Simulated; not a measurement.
## BH$_{2}$F: frequency calculation

System: BH$_{2}$F.
Method: HF/6-31G*, RHF.

The geometry was optimised with HF/6-31G*. Figures and captions count atoms from 1; the log counts them from 0 in places.

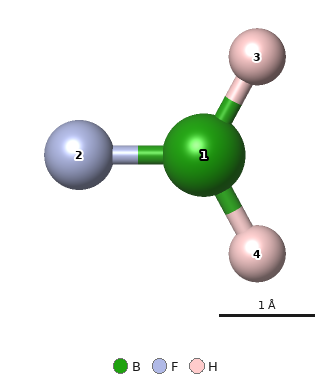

Figure 1. The structure as given in the input (ball-and-stick view, seen on its broad side; atoms are numbered from 1 in the order of the input).

### Input file
```yaml
crystal:
  periodic: [false, false, false]
  atoms:
    - {symbol: B, position_ang: [-0.025017, -0.004580, -0.029410]}
    - {symbol: F, position_ang: [1.059970, -0.296366, 0.649213]}
    - {symbol: H, position_ang: [-1.006764, -0.639800, 0.179821]}
    - {symbol: H, position_ang: [0.027410, 0.880546, -0.819925]}
basis:
  gaussian: {orbitals: "6-31G*"}
phonons: {temperatures: {t_min: 298.15, t_max: 298.15, t_step: 1}}
hamiltonian: {xc: hf}
```

Launched with:
```bash
dft run in.yaml --threads 1 --pin off --max-ram 3480MiB --events-out events.jsonl --progress --plain --runs-dir runs
```

### The program's output
```
Functional definition: HF
  name "HF"
  exchange = exact_x
  correlation = 0
366 factors; integrals over basis functions are off by at most 3.8e-4 eV
mean field evaluation 1: about -3409.1754 eV, gradient 2.2e1 eV
mean field evaluation 2: about -3409.1753 eV, gradient 2.2e1 eV
mean field evaluation 4: about -3410.1780 eV, gradient 1.8e0 eV
mean field evaluation 8: about -3410.1888 eV, gradient 5.6e-3 eV
mean field -3410.18882688 eV, -125.3221278787 hartree, gradient 1.7e-5 eV, S^2 0.000000; 0 other end points of the search recorded, 0 dependent functions left out
the calculation of the forces begins
reference -3410.18882688 eV, -125.3221278787 hartree; 8, 8 occupied and 26, 26 virtual orbitals, 366 factors
these checks for a lower state are left out or cut short: stability, starts, cluster_reference, orbital_swaps, neighbouring_geometries, increment
366 factors; integrals over basis functions are off by at most 3.8e-4 eV
mean field evaluation 16: about -3410.1887 eV, gradient 2.0e-5 eV
mean field -3410.18868244 eV, -125.3221225706 hartree, gradient 1.4e-6 eV, S^2 0.000000; 0 other end points of the search recorded, 0 dependent functions left out
the calculation of the forces begins
reference -3410.18868244 eV, -125.3221225706 hartree; 8, 8 occupied and 26, 26 virtual orbitals, 366 factors
these checks for a lower state are left out or cut short: stability, starts, cluster_reference, orbital_swaps, neighbouring_geometries, increment
366 factors; integrals over basis functions are off by at most 3.8e-4 eV
mean field -3410.18869134 eV, -125.3221228979 hartree, gradient 1.4e-6 eV, S^2 0.000000; 0 other end points of the search recorded, 0 dependent functions left out
the calculation of the forces begins
reference -3410.18869134 eV, -125.3221228979 hartree; 8, 8 occupied and 26, 26 virtual orbitals, 366 factors
these checks for a lower state are left out or cut short: stability, starts, cluster_reference, orbital_swaps, neighbouring_geometries, increment
366 factors; integrals over basis functions are off by at most 3.8e-4 eV
mean field evaluation 32: about -3410.1887 eV, gradient 2.0e-5 eV
mean field -3410.18869897 eV, -125.3221231784 hartree, gradient 1.4e-6 eV, S^2 0.000000; 0 other end points of the search recorded, 0 dependent functions left out
the calculation of the forces begins
reference -3410.18869897 eV, -125.3221231784 hartree; 8, 8 occupied and 26, 26 virtual orbitals, 366 factors
these checks for a lower state are left out or cut short: stability, starts, cluster_reference, orbital_swaps, neighbouring_geometries, increment
366 factors; integrals over basis functions are off by at most 3.8e-4 eV
mean field -3410.18870341 eV, -125.3221233414 hartree, gradient 1.4e-6 eV, S^2 0.000000; 0 other end points of the search recorded, 0 dependent functions left out
the calculation of the forces begins
reference -3410.18870341 eV, -125.3221233414 hartree; 8, 8 occupied and 26, 26 virtual orbitals, 366 factors
these checks for a lower state are left out or cut short: stability, starts, cluster_reference, orbital_swaps, neighbouring_geometries, increment
366 factors; integrals over basis functions are off by at most 3.8e-4 eV
mean field -3410.18872824 eV, -125.3221242540 hartree, gradient 1.4e-6 eV, S^2 0.000000; 0 other end points of the search recorded, 0 dependent functions left out
the calculation of the forces begins
reference -3410.18872824 eV, -125.3221242540 hartree; 8, 8 occupied and 26, 26 virtual orbitals, 366 factors
these checks for a lower state are left out or cut short: stability, starts, cluster_reference, orbital_swaps, neighbouring_geometries, increment
366 factors; integrals over basis functions are off by at most 3.8e-4 eV
mean field -3410.18872461 eV, -125.3221241204 hartree, gradient 1.4e-6 eV, S^2 0.000000; 0 other end points of the search recorded, 0 dependent functions left out
the calculation of the forces begins
reference -3410.18872461 eV, -125.3221241204 hartree; 8, 8 occupied and 26, 26 virtual orbitals, 366 factors
these checks for a lower state are left out or cut short: stability, starts, cluster_reference, orbital_swaps, neighbouring_geometries, increment
366 factors; integrals over basis functions are off by at most 3.8e-4 eV
mean field evaluation 64: about -3410.1888 eV, gradient 1.4e-6 eV
mean field -3410.18879185 eV, -125.3221265915 hartree, gradient 1.4e-6 eV, S^2 0.000000; 0 other end points of the search recorded, 0 dependent functions left out
the calculation of the forces begins
reference -3410.18879185 eV, -125.3221265915 hartree; 8, 8 occupied and 26, 26 virtual orbitals, 366 factors
these checks for a lower state are left out or cut short: stability, starts, cluster_reference, orbital_swaps, neighbouring_geometries, increment
366 factors; integrals over basis functions are off by at most 3.8e-4 eV
mean field -3410.18879015 eV, -125.3221265289 hartree, gradient 1.4e-6 eV, S^2 0.000000; 0 other end points of the search recorded, 0 dependent functions left out
the calculation of the forces begins
reference -3410.18879015 eV, -125.3221265289 hartree; 8, 8 occupied and 26, 26 virtual orbitals, 366 factors
these checks for a lower state are left out or cut short: stability, starts, cluster_reference, orbital_swaps, neighbouring_geometries, increment
366 factors; integrals over basis functions are off by at most 3.8e-4 eV
mean field -3410.18876781 eV, -125.3221257079 hartree, gradient 1.2e-6 eV, S^2 0.000000; 0 other end points of the search recorded, 0 dependent functions left out
the calculation of the forces begins
reference -3410.18876781 eV, -125.3221257079 hartree; 8, 8 occupied and 26, 26 virtual orbitals, 366 factors
these checks for a lower state are left out or cut short: stability, starts, cluster_reference, orbital_swaps, neighbouring_geometries, increment
366 factors; integrals over basis functions are off by at most 3.8e-4 eV
mean field -3410.18876438 eV, -125.3221255820 hartree, gradient 1.3e-6 eV, S^2 0.000000; 0 other end points of the search recorded, 0 dependent functions left out
the calculation of the forces begins
reference -3410.18876438 eV, -125.3221255820 hartree; 8, 8 occupied and 26, 26 virtual orbitals, 366 factors
these checks for a lower state are left out or cut short: stability, starts, cluster_reference, orbital_swaps, neighbouring_geometries, increment
366 factors; integrals over basis functions are off by at most 3.8e-4 eV
mean field -3410.18879685 eV, -125.3221267752 hartree, gradient 1.1e-6 eV, S^2 0.000000; 0 other end points of the search recorded, 0 dependent functions left out
the calculation of the forces begins
reference -3410.18879685 eV, -125.3221267752 hartree; 8, 8 occupied and 26, 26 virtual orbitals, 366 factors
these checks for a lower state are left out or cut short: stability, starts, cluster_reference, orbital_swaps, neighbouring_geometries, increment
366 factors; integrals over basis functions are off by at most 3.8e-4 eV
mean field -3410.18879593 eV, -125.3221267415 hartree, gradient 9.8e-7 eV, S^2 0.000000; 0 other end points of the search recorded, 0 dependent functions left out
the calculation of the forces begins
reference -3410.18879593 eV, -125.3221267415 hartree; 8, 8 occupied and 26, 26 virtual orbitals, 366 factors
these checks for a lower state are left out or cut short: stability, starts, cluster_reference, orbital_swaps, neighbouring_geometries, increment
366 factors; integrals over basis functions are off by at most 3.8e-4 eV
mean field evaluation 96: about -3410.1888 eV, gradient 4.4e-2 eV
mean field -3410.18881481 eV, -125.3221274354 hartree, gradient 1.5e-6 eV, S^2 0.000000; 0 other end points of the search recorded, 0 dependent functions left out
the calculation of the forces begins
reference -3410.18881481 eV, -125.3221274354 hartree; 8, 8 occupied and 26, 26 virtual orbitals, 366 factors
these checks for a lower state are left out or cut short: stability, starts, cluster_reference, orbital_swaps, neighbouring_geometries, increment
366 factors; integrals over basis functions are off by at most 3.8e-4 eV
mean field -3410.18881390 eV, -125.3221274019 hartree, gradient 1.3e-6 eV, S^2 0.000000; 0 other end points of the search recorded, 0 dependent functions left out
the calculation of the forces begins
reference -3410.18881390 eV, -125.3221274019 hartree; 8, 8 occupied and 26, 26 virtual orbitals, 366 factors
Total energy: -3410.18882688 eV, -125.3221278787 hartree
Atom 0 at    -0.025017    -0.004580    -0.029410 Å, force    -0.001723     0.000376    -0.001211 eV/Å
Atom 1 at     1.059970    -0.296366     0.649213 Å, force     0.000622    -0.000141     0.000429 eV/Å
Atom 2 at    -1.006764    -0.639800     0.179821 Å, force     0.000758     0.000188     0.000190 eV/Å
Atom 3 at     0.027410     0.880546    -0.819925 Å, force     0.000342    -0.000423     0.000591 eV/Å
Dipole moment:    -0.145796     0.039213    -0.091185 e Å
Vibrations: 1103.62 1180.42 1255.43 1463.30 2740.65 2831.74 cm⁻¹, zero-point energy 0.655575 eV
```

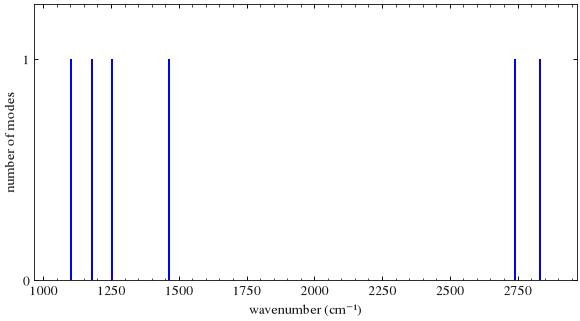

Figure 2. Harmonic vibrational wavenumbers from the force constants; neighbouring modes closer than 8 cm⁻¹ are counted in one stick. 6 modes from 1104 to 2832 cm⁻¹, none imaginary.

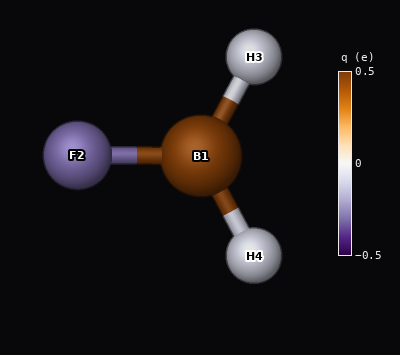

Figure 3. Mulliken charges, as the colour of each atom (ball-and-stick view, seen on its broad side; atoms are numbered from 1 in the order of the input; Mulliken charges depend strongly on the basis). By element: B +0.48, F −0.31 and H −0.09 e.

### Summary

| quantity | value |
| --- | --- |
| outcome | converged |
| total energy | −125.322128 hartree |
| basis functions | 34 |
| largest force | 0.002 eV/Å |
| zero-point energy | 0.024092 hartree |
| dipole moment | 0.85 D |
| wavenumbers, lowest and highest | 1104 and 2832 cm⁻¹ |
| hardware | 1 thread of Intel Xeon @ 2.50GHz (Skylake/Cascade Lake), 16 GiB of memory available, shared host |
| wall time | 3.6 s |
| peak memory | 0.084 GiB |
